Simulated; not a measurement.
# C$_{2}$H$_{2}$B (SMILES BC#[C-]) (charge −1): what the fields show

```tsv
atom	x (Å)	y (Å)	z (Å)
C	-1.8276	0.1785	2.1182
C	-2.4670	0.6440	3.0936
B	-1.0804	-0.3654	0.9785
H	-0.0130	-0.9290	1.1122
H	-1.4873	-0.2826	-0.1627
```

Geometry: PBE0-D4/def2-TZVPD.

Theory: isolated molecule in a Gaussian basis; Kohn-Sham density functional theory, functional PBE0.

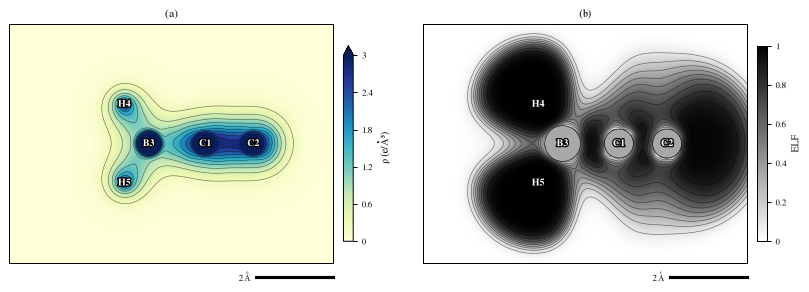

Figure 1. (a) electron density; (b) electron localisation function on the molecular plane. Grey discs cover the atomic cores in the ELF map.

What do the fields say about this system?

The section cuts through C, B and H sites.
C–C (1.26 Å): ρ at the midpoint is about 2.8 e/Å³; the ELF peaks at about 0.90 between the atoms; a multiple bond.
C–B (1.47 Å): the density is about 1.6 e/Å³ at the midpoint; the ELF peaks at about 0.95 between the atoms (a covalent bond).
B–H (1.21 Å): ρ is about 1.2 e/Å³ halfway; the ELF climbs to about 1 towards the hydrogen, as it does in any bond to H; an ordinary covalent bond to hydrogen.
The ELF also peaks beside C2, away from the bonds: lone-pair regions.

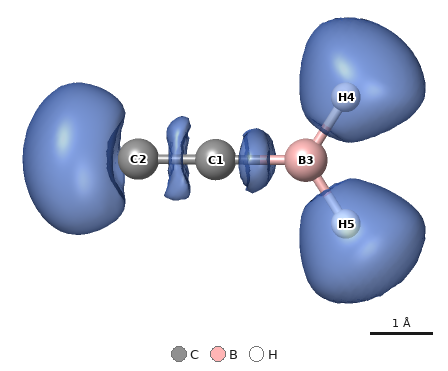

Figure 2. Isosurface of the electron localisation function at 0.85 (blue), seen across its widest extent. Core shells and regions of very low density are left out.

What do the ELF domains correspond to?

The surface consists of one region between bonded B–C atoms (shared pairs), one region between bonded C–C atoms (shared pairs), two regions around hydrogen nuclei and one lobe on C, pointing away from the bonds (lone pairs).

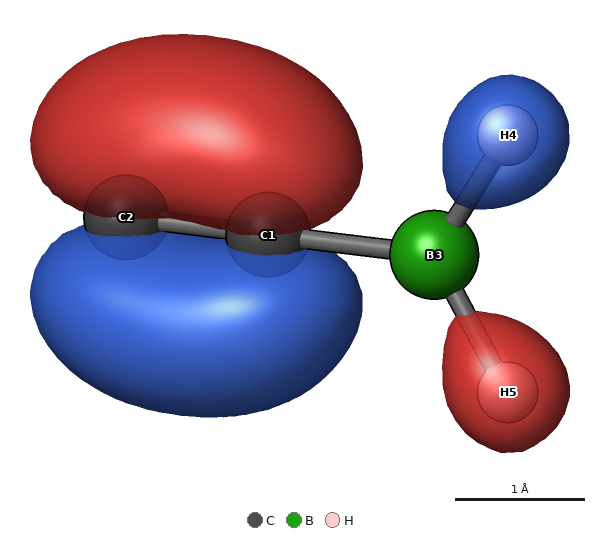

Figure 3. The HOMO at ±0.15 Å⁻³ᐟ² (red and blue are the two phases), seen at a tilt.

Describe this orbital and give its energy.

By Hirshfeld shares it lies mainly on C2 (about 45 %), C1 (about 40 %) and B3 (about 5 %); it is symmetric in the molecular plane (an in-plane orbital: σ, lone-pair or in-plane π type). Its energy is −1.32 eV.

Run time: the run behind this (5 atoms in its input) took 1.2 s (wall time) on 2 threads of Arm Neoverse V2. The command was `dft run input.yaml --threads 2 --pin off --max-ram 4350MiB --events-out events.jsonl --progress --plain --runs-dir runs`. The host was shared, and the program was a development build.
